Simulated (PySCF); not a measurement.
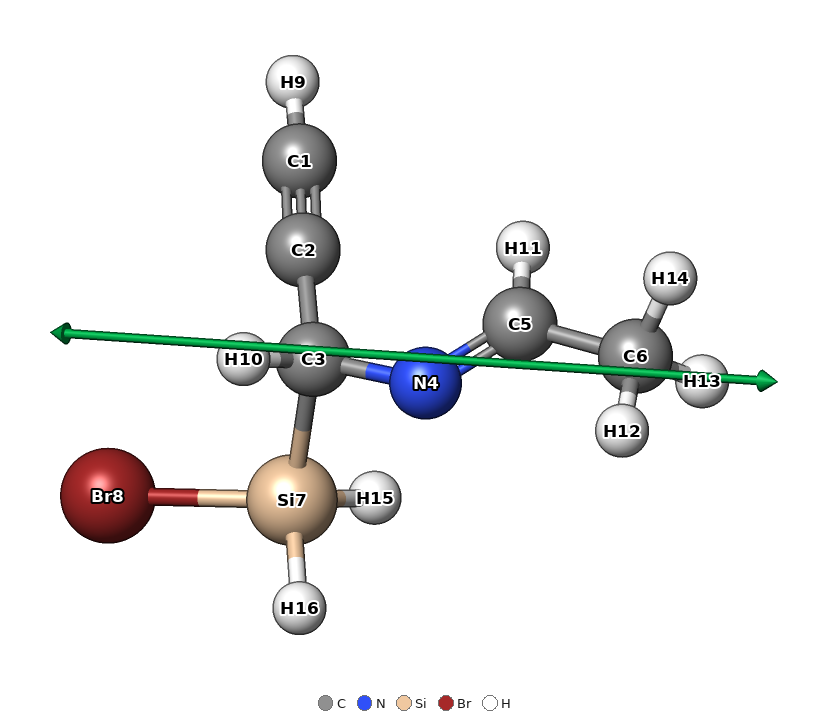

The double arrow shows the direction of the transition dipole to excited singlet state 5 (its length means nothing). The computed structure is the end point of a GFN2-xTB optimisation. No frequency run is at hand to confirm it as a minimum. Properties computed with TDDFT PBE0/def2-SVPD, vertical, gas phase, core orbitals frozen in the response (PySCF 2.14.0).

How is the transition polarised?

Answer. Nearly parallel to the Si7–Br8 bond.

Give its energy, strength and character.

Answer. 6.49 eV (191 nm), oscillator strength 0.016, mainly HOMO−1 → LUMO+1 (weight 0.64); transition dipole 0.82 D.

The geometry is semi-empirical. Around Br, Si such bond lengths and angles can be off by a tenth of an ångström or more and by several degrees, and values that hang on the shape move with them.

Time and hardware: the TDDFT PBE0/def2-SVPD run behind this (16 atoms in its input) took 88 s on one thread of Arm Neoverse V1, with a peak memory of 0.98 GiB. The host was shared with other jobs, which can slow a run.
